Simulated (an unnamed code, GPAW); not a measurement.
# B/Au(111) in an electric field, part 2 of 3

How does B/Au(111) screen a perpendicular field?

GPAW 26.7.0 and the unnamed code; unnamed-code plane waves; slab in vacuum with a dipole correction, relaxation (the session's first sound run).

So far: The starting structure; Relaxing the atoms.

## 2. Relaxing the atoms (continued)

The electrostatic potential energy of an electron (with the applied field's), less the Fermi level, planar mean oscillates, so the rows of the table below give means over windows of 2.45 Å about each position, cut where the curve ends. Its maxima inside the range that stand out by 2 % of the span (Å: eV): 9.1: 0.445, 11.6: 1.06, 14.0: 1.04, 16.3: -7.62. Its minima: 8.0: -16.8, 10.3: -17.1, 12.8: -17.2, 15.4: -18.6, 16.7: -9.46.

The electrostatic potential energy of an electron (with the applied field's), less the Fermi level, planar mean by z; means over each step:

| z (Å) | electrostatic potential energy of an electron (with the applied field's), less the Fermi level, planar mean (eV) |
| --- | --- |
| 1.23 | 5.23 |
| 3.68 | 5.20 |
| 6.12 | 3.49 |
| 8.58 | -8.43 |
| 11.03 | -8.08 |
| 13.47 | -7.92 |
| 15.93 | -12.1 |
| 18.38 | 4.06 |
| 20.83 | 5.67 |
| 23.28 | 5.66 |

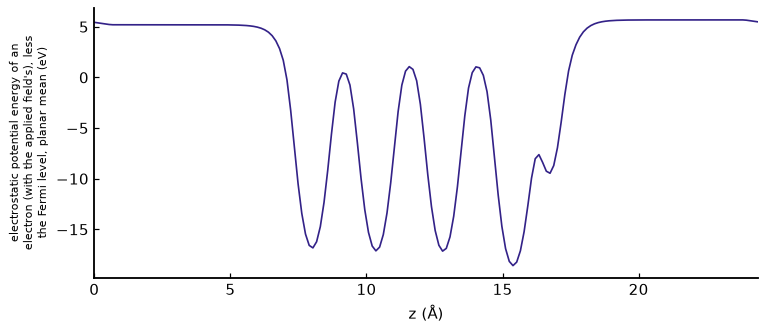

Electrostatic potential energy of an electron (with the applied field's), less the Fermi level, planar mean against z.

The valence density, planar mean oscillates, so the rows of the table below give means over windows of 2.45 Å about each position, cut where the curve ends. Its maxima inside the range that stand out by 2 % of the span (Å: e/Å³): 8.0: 2.35, 10.3: 2.36, 12.8: 2.35, 15.4: 2.38. Its minima: 9.1: 0.250, 11.6: 0.209, 14.2: 0.190.

Valence density, planar mean against z; means over each step:

| z (Å) | valence density, planar mean (e/Å³) |
| --- | --- |
| 3.68 | 7.3e-5 |
| 6.12 | 0.0892 |
| 8.58 | 1.11 |
| 11.03 | 1.07 |
| 13.47 | 1.04 |
| 15.93 | 1.11 |
| 18.38 | 0.0513 |
| 20.83 | 8.5e-5 |

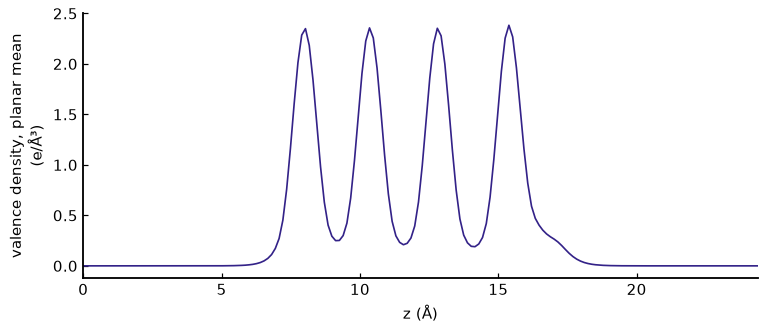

Valence density, planar mean, plotted against z.

The relaxation lowered the energy of the cell by 0.0906 eV.

## 3. Plane waves, PBE

With the geometry fixed, the planar mean of the potential gives the vacuum level on each side.

This step: GPAW, PAW setups; slab in vacuum (GPAW 26.7.0).

run.py

```python
import json
import numpy as np
from ase import Atoms
from gpaw import GPAW, PW

slab = Atoms(
    ['Au', 'Au', 'Au', 'Au', 'B'],
    positions=[
        [-0.00000, -0.00000, 8.00000],
        [1.44250, 0.83283, 10.35559],
        [2.88500, 1.66565, 12.82082],
        [-0.00000, -0.00000, 15.38063],
        [1.44250, 0.83283, 16.77636]],
    cell=[[2.885, 0.0, 0.0], [1.4425, 2.49848, 0.0], [0.0, 0.0, 24.50399]],
    pbc=[True, True, False])

slab.calc = GPAW(mode=PW(500), xc='PBE', kpts={'size': (13, 13, 1), 'gamma': True},
                 occupations={'name': 'fermi-dirac', 'width': 0.1}, nbands='140%',
                 convergence={'density': 1e-05}, maxiter=200,
                 poissonsolver={'dipolelayer': 'xy'},
                 symmetry={'tolerance': 1e-3}, txt='slab.txt')
result = {}
energy = slab.get_potential_energy()
fermi = slab.calc.get_fermi_level()
v = slab.calc.get_electrostatic_potential().mean((0, 1)) - fermi
n = slab.calc.get_pseudo_density().mean((0, 1))
L = slab.cell[2, 2]
z = np.arange(len(v)) * L / len(v)
low, high = slab.positions[:, 2].min(), slab.positions[:, 2].max()
below, above = np.interp([low - 5.8, high + 5.8], z, v)
slopes = [np.interp(x, z, np.gradient(v, z)) for x in (low - 5.8, high + 5.8)]
eps = np.array([[slab.calc.get_eigenvalues(k, s) for k in range(len(slab.calc.get_ibz_k_points()))]
                for s in range(slab.calc.get_number_of_spins())]) - fermi
top, bottom = eps[eps < 0].max(), eps[eps > 0].min()
dipole = slab.get_dipole_moment()[2]
print(f'energy {energy:.4f} eV, Fermi level {fermi:.4f} eV, dipole {dipole:.5f} e A')
print(f'potential 5.8 A off the faces, from the Fermi level: lower {below:.4f} eV, upper {above:.4f} eV')
print(f'slope of the potential there: lower {slopes[0]:.5f}, upper {slopes[1]:.5f} eV/A')
print(f'nearest levels on the mesh: {top:.4f} and {bottom:.4f} eV')
print('magnetic moment', round(slab.get_magnetic_moment(), 3))
result.update(energy=energy, fermi=fermi, dipole=dipole, below=below, above=above, slopes=slopes, edges=[top, bottom],
              z=z.tolist(), v=v.tolist(), n=n.tolist(), positions=slab.positions.tolist(),
              forces=slab.get_forces(apply_constraint=False).tolist(), moments=slab.get_magnetic_moments().tolist())
json.dump(result, open('result.json', 'w'))
```

Launch:

```console
OMP_NUM_THREADS=1 OPENBLAS_NUM_THREADS=2 python run.py
```

Numbers of over 12 decimals in the logs are rounded to 6 here.

The program printed:

```text
energy -15.6836 eV, Fermi level 1.2423 eV, dipole -0.01909 e A
potential 5.8 A off the faces, from the Fermi level: lower 5.1914 eV, upper 5.6686 eV
slope of the potential there: lower 0.00000, upper 0.00001 eV/A
nearest levels on the mesh: -0.0302 and 0.1169 eV
magnetic moment 0.0
```

This step gave:

```
dipole along the normal                    : -0.01909 e·Å
levels nearest the Fermi level on the mesh : -0.03020, 0.1169 eV from the Fermi level
upper work function                        : 5.669 eV
lower work function                        : 5.191 eV
```

The electrostatic potential energy of an electron (without an applied field's), less the Fermi level, planar mean oscillates, so the rows of the table below give means over windows of 2.39 Å about each position, cut where the curve ends. Its maxima inside the range that stand out by 2 % of the span (Å: eV): 9.2: 0.470, 11.6: 1.06, 14.1: 1.07, 16.3: -6.98. Its minima: 8.0: -23.2, 10.3: -23.5, 12.8: -23.6, 15.4: -25.2, 16.8: -11.8.

Electrostatic potential energy of an electron (without an applied field's), less the Fermi level, planar mean against z; means over each step:

| z (Å) | electrostatic potential energy of an electron (without an applied field's), less the Fermi level, planar mean (eV) |
| --- | --- |
| 1.20 | 5.21 |
| 3.58 | 5.19 |
| 5.97 | 4.20 |
| 8.36 | -9.52 |
| 10.75 | -9.52 |
| 13.14 | -9.56 |
| 15.53 | -13.0 |
| 17.92 | 1.51 |
| 20.31 | 5.66 |
| 22.70 | 5.67 |

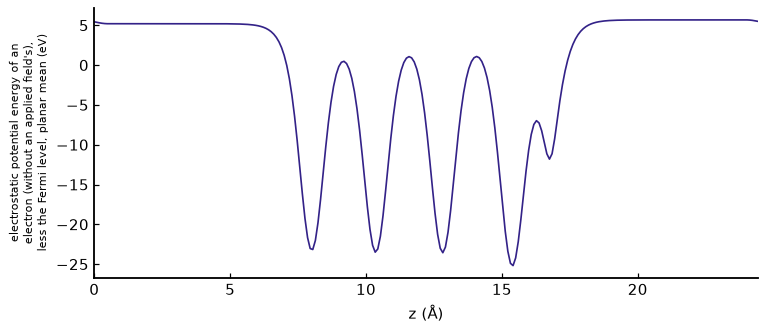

Electrostatic potential energy of an electron (without an applied field's), less the Fermi level, planar mean, plotted against z.

The pseudo valence density, planar mean oscillates, so the rows of the table below give means over windows of 2.49 Å about each position, cut where the curve ends. Its maxima inside the range that stand out by 2 % of the span (Å: e/Å³): 8.0: 1.27, 10.3: 1.28, 12.8: 1.28, 15.3: 1.26. Its minima: 9.2: 0.244, 11.7: 0.216, 14.2: 0.190.

The pseudo valence density, planar mean by z; means over each step:

| z (Å) | pseudo valence density, planar mean (e/Å³) |
| --- | --- |
| 3.74 | 9.0e-5 |
| 6.23 | 0.0989 |
| 8.71 | 0.649 |
| 11.21 | 0.622 |
| 13.70 | 0.593 |
| 16.19 | 0.628 |
| 18.68 | 0.0284 |
| 21.17 | 3.5e-5 |

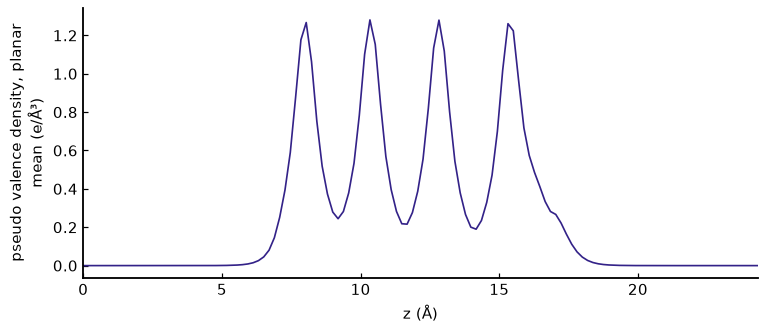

Pseudo valence density, planar mean, plotted against z.

Force by atom:

| atom | x (eV/Å) | y (eV/Å) | z (eV/Å) | size |
| --- | --- | --- | --- | --- |
| Au1 | 0.000 | 0.000 | -0.570 | 0.570 |
| Au2 | 0.000 | 0.000 | 0.493 | 0.493 |
| Au3 | 0.000 | 0.000 | 0.020 | 0.020 |
| Au4 | 0.000 | 0.000 | -0.123 | 0.123 |
| B5 | 0.000 | 0.000 | 0.181 | 0.181 |

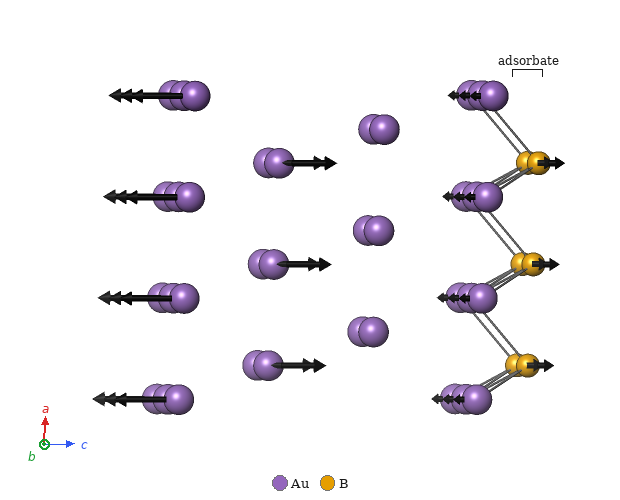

Force as arrows, the longest 0.570 eV/Å. Bonds to atoms that aren't drawn are left out. 3×2×1 cells are drawn. Some periodic images of atoms are drawn too.

The potential is flat to 1.3e-5 eV/Å where it is read, so the vacuum is wide enough. The geometry is the other program's minimum; here the largest force on a free atom is 0.18 eV/Å.

## 4. Field on

A uniform field along the normal polarises the slab; the atoms stay fixed, so this is the electronic response alone.

Changes to run.py since step 3:

```diff
@@ -4,2 +4,3 @@
 from gpaw import GPAW, PW
+from gpaw.external import ConstantElectricField
 
@@ -20,2 +21,3 @@
                  poissonsolver={'dipolelayer': 'xy'},
+                 external=ConstantElectricField(-0.2, [0, 0, 1]),
                  symmetry={'tolerance': 1e-3}, txt='slab.txt')
```

The program printed:

```text
energy -15.6967 eV, Fermi level 1.2344 eV, dipole -0.11164 e A
potential 5.8 A off the faces, from the Fermi level: lower 4.0414 eV, upper 6.8438 eV
slope of the potential there: lower 0.00004, upper 0.00000 eV/A
nearest levels on the mesh: -0.0314 and 0.1165 eV
magnetic moment 0.0
```

This step gave:

- dipole along the normal: -0.1116 e·Å
- levels nearest the Fermi level on the mesh: -0.03142, 0.1165 eV from the Fermi level
- potential below the slab, the applied field's own ramp left out: 4.041 eV from the Fermi level
- potential above the slab, the applied field's own ramp left out: 6.844 eV from the Fermi level

The electrostatic potential energy of an electron (without an applied field's), less the Fermi level, planar mean oscillates, so the rows of the table below give means over windows of 2.44 Å about each position, cut where the curve ends. Its maxima inside the range that stand out by 2 % of the span (Å: eV): 9.2: -0.140, 11.6: 0.926, 14.1: 1.44, 16.3: -6.17, 24.0: 6.84. Its minima: 8.0: -24.0, 10.3: -23.9, 12.8: -23.5, 15.4: -24.6, 16.8: -10.9.

Table of electrostatic potential energy of an electron (without an applied field's), less the Fermi level, planar mean by z; means over each step:

| z (Å) | electrostatic potential energy of an electron (without an applied field's), less the Fermi level, planar mean (eV) |
| --- | --- |
| 1.22 | 4.15 |
| 3.66 | 4.04 |
| 6.10 | 2.59 |
| 8.54 | -10.3 |
| 10.98 | -9.57 |
| 13.42 | -8.98 |
| 15.86 | -13.1 |
| 18.30 | 4.89 |
| 20.74 | 6.84 |
| 23.18 | 6.78 |

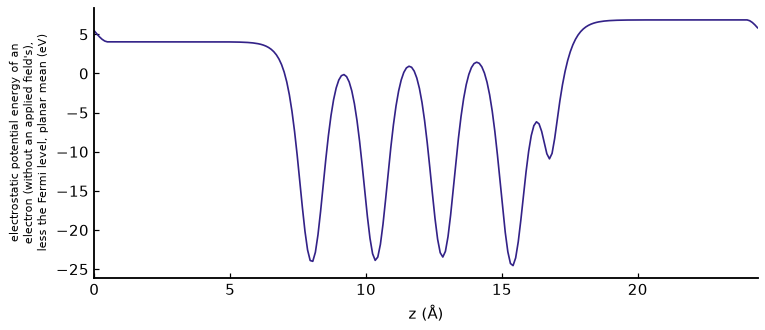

Electrostatic potential energy of an electron (without an applied field's), less the Fermi level, planar mean, plotted against z.

Force by atom:

| atom | x (eV/Å) | y (eV/Å) | z (eV/Å) | size |
| --- | --- | --- | --- | --- |
| Au1 | 0.000 | 0.000 | -0.566 | 0.566 |
| Au2 | 0.000 | 0.000 | 0.488 | 0.488 |
| Au3 | 0.000 | 0.000 | 0.018 | 0.018 |
| Au4 | 0.000 | 0.000 | -0.139 | 0.139 |
| B5 | 0.000 | 0.000 | 0.197 | 0.197 |

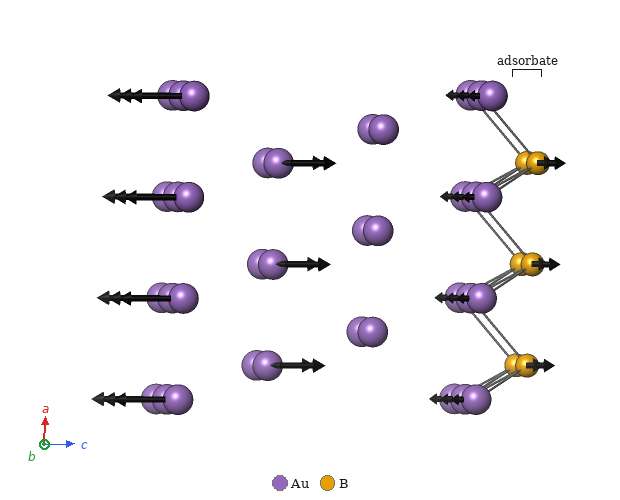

Force as arrows, the longest 0.566 eV/Å. Bonds to atoms that aren't drawn are left out. 3×2×1 cells are drawn. Some periodic images of atoms are drawn too.

The dipole is now -0.112 e Å, against -0.019 in the run without a field.

## 5. In a field

Changes to run.py since step 4:

```diff
@@ -21,3 +21,3 @@
                  poissonsolver={'dipolelayer': 'xy'},
-                 external=ConstantElectricField(-0.2, [0, 0, 1]),
+                 external=ConstantElectricField(-0.1, [0, 0, 1]),
                  symmetry={'tolerance': 1e-3}, txt='slab.txt')
```

The program printed:

```text
energy -15.6879 eV, Fermi level 1.2389 eV, dipole -0.06535 e A
potential 5.8 A off the faces, from the Fermi level: lower 4.6150 eV, upper 6.2554 eV
slope of the potential there: lower 0.00004, upper -0.00000 eV/A
nearest levels on the mesh: -0.0308 and 0.1167 eV
magnetic moment 0.0
```

Numbers from this step:

- dipole along the normal: -0.06535 e·Å
- levels nearest the Fermi level on the mesh: -0.03081, 0.1167 eV from the Fermi level
- potential below the slab, the applied field's own ramp left out: 4.615 eV from the Fermi level
- potential above the slab, the applied field's own ramp left out: 6.255 eV from the Fermi level

The electrostatic potential energy of an electron (without an applied field's), less the Fermi level, planar mean oscillates, so the rows of the table below give means over windows of 2.39 Å about each position, cut where the curve ends. Its maxima inside the range that stand out by 2 % of the span (Å: eV): 9.2: 0.164, 11.6: 0.993, 14.1: 1.26, 16.3: -6.58. Its minima: 8.0: -23.6, 10.3: -23.7, 12.8: -23.5, 15.4: -24.9, 16.8: -11.4.

Electrostatic potential energy of an electron (without an applied field's), less the Fermi level, planar mean against z; means over each step:

| z (Å) | electrostatic potential energy of an electron (without an applied field's), less the Fermi level, planar mean (eV) |
| --- | --- |
| 1.20 | 4.68 |
| 3.58 | 4.61 |
| 5.97 | 3.65 |
| 8.36 | -9.91 |
| 10.75 | -9.67 |
| 13.14 | -9.47 |
| 15.53 | -12.7 |
| 17.92 | 2.05 |
| 20.31 | 6.25 |
| 22.70 | 6.26 |

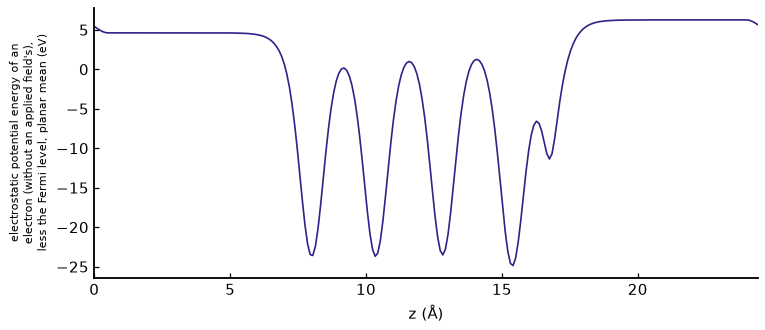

Electrostatic potential energy of an electron (without an applied field's), less the Fermi level, planar mean, plotted against z.

Force by atom:

| atom | x (eV/Å) | y (eV/Å) | z (eV/Å) | size |
| --- | --- | --- | --- | --- |
| Au1 | 0.000 | 0.000 | -0.567 | 0.567 |
| Au2 | 0.000 | 0.000 | 0.491 | 0.491 |
| Au3 | 0.000 | 0.000 | 0.019 | 0.019 |
| Au4 | 0.000 | 0.000 | -0.131 | 0.131 |
| B5 | 0.000 | 0.000 | 0.191 | 0.191 |

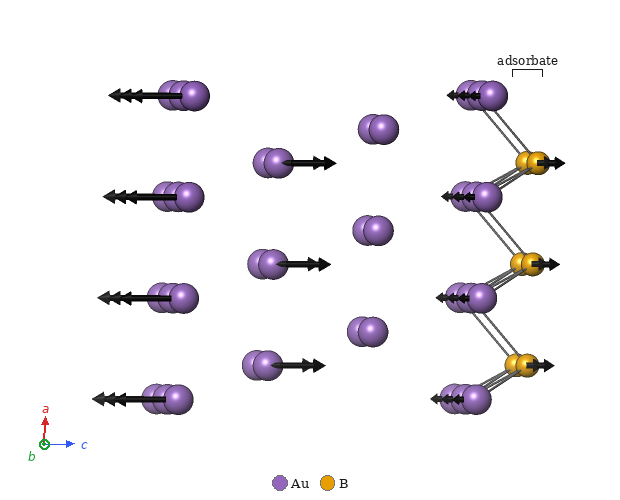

Force as arrows, the longest 0.567 eV/Å. Bonds to atoms that aren't drawn are left out. 3×2×1 cells are drawn. Some periodic images of atoms are drawn too.

The dipole is now -0.0653 e Å, against -0.019 in the run without a field.

## 6. In a field

Changes to run.py since step 5:

```diff
@@ -21,3 +21,3 @@
                  poissonsolver={'dipolelayer': 'xy'},
-                 external=ConstantElectricField(-0.1, [0, 0, 1]),
+                 external=ConstantElectricField(-0.05, [0, 0, 1]),
                  symmetry={'tolerance': 1e-3}, txt='slab.txt')
```

The program printed:

```text
energy -15.6852 eV, Fermi level 1.2408 eV, dipole -0.04219 e A
potential 5.8 A off the faces, from the Fermi level: lower 4.9027 eV, upper 5.9618 eV
slope of the potential there: lower 0.00004, upper -0.00001 eV/A
nearest levels on the mesh: -0.0305 and 0.1168 eV
magnetic moment 0.0
```

The electrostatic potential energy of an electron (without an applied field's), less the Fermi level, planar mean oscillates, so the rows of the table below give means over windows of 2.39 Å about each position, cut where the curve ends. Its maxima inside the range that stand out by 2 % of the span (Å: eV): 9.2: 0.317, 11.6: 1.03, 14.1: 1.17, 16.3: -6.78. Its minima: 8.0: -23.4, 10.3: -23.6, 12.8: -23.5, 15.4: -25.0, 16.8: -11.6.

The electrostatic potential energy of an electron (without an applied field's), less the Fermi level, planar mean by z; means over each step:

| z (Å) | electrostatic potential energy of an electron (without an applied field's), less the Fermi level, planar mean (eV) |
| --- | --- |
| 1.20 | 4.94 |
| 3.58 | 4.90 |
| 5.97 | 3.93 |
| 8.36 | -9.72 |
| 10.75 | -9.60 |
| 13.14 | -9.51 |
| 15.53 | -12.8 |
| 17.92 | 1.78 |
| 20.31 | 5.95 |
| 22.70 | 5.96 |

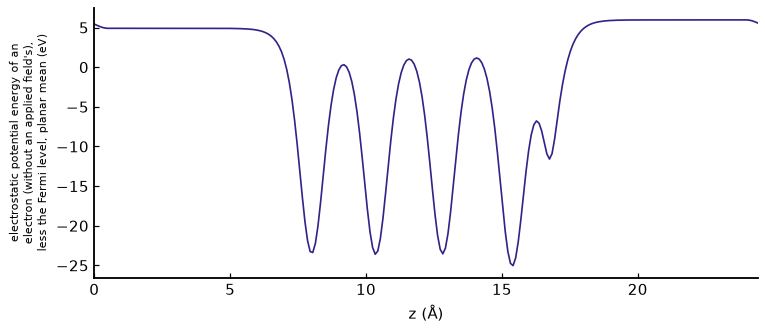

Electrostatic potential energy of an electron (without an applied field's), less the Fermi level, planar mean, plotted against z.

## 7. Field on

Changes to run.py since step 6:

```diff
@@ -21,3 +21,3 @@
                  poissonsolver={'dipolelayer': 'xy'},
-                 external=ConstantElectricField(-0.05, [0, 0, 1]),
+                 external=ConstantElectricField(0.05, [0, 0, 1]),
                  symmetry={'tolerance': 1e-3}, txt='slab.txt')
```

The program printed:

```text
energy -15.6832 eV, Fermi level 1.2438 eV, dipole 0.00416 e A
potential 5.8 A off the faces, from the Fermi level: lower 5.4800 eV, upper 5.3754 eV
slope of the potential there: lower 0.00003, upper -0.00001 eV/A
nearest levels on the mesh: -0.0299 and 0.1170 eV
magnetic moment 0.0
```

## 8. In a field

Changes to run.py since step 7:

```diff
@@ -21,3 +21,3 @@
                  poissonsolver={'dipolelayer': 'xy'},
-                 external=ConstantElectricField(0.05, [0, 0, 1]),
+                 external=ConstantElectricField(0.1, [0, 0, 1]),
                  symmetry={'tolerance': 1e-3}, txt='slab.txt')
```

The program printed:

```text
energy -15.6840 eV, Fermi level 1.2448 eV, dipole 0.02738 e A
potential 5.8 A off the faces, from the Fermi level: lower 5.7699 eV, upper 5.0824 eV
slope of the potential there: lower 0.00003, upper -0.00001 eV/A
nearest levels on the mesh: -0.0296 and 0.1172 eV
magnetic moment 0.0
```

The dipole is now 0.0274 e Å, against -0.019 in the run without a field.

(Part 2 of 3 ends here.)

[Logs are printed without paths, hosts, clocks, repeated set-up lines and the standing remarks that a program may print on its own settings, such as how far it seeks lower states.]

[Hosts, paths, dates, database ids (printed as entryN), source tags and the programs' standing remarks are cut or masked in the printed files.]
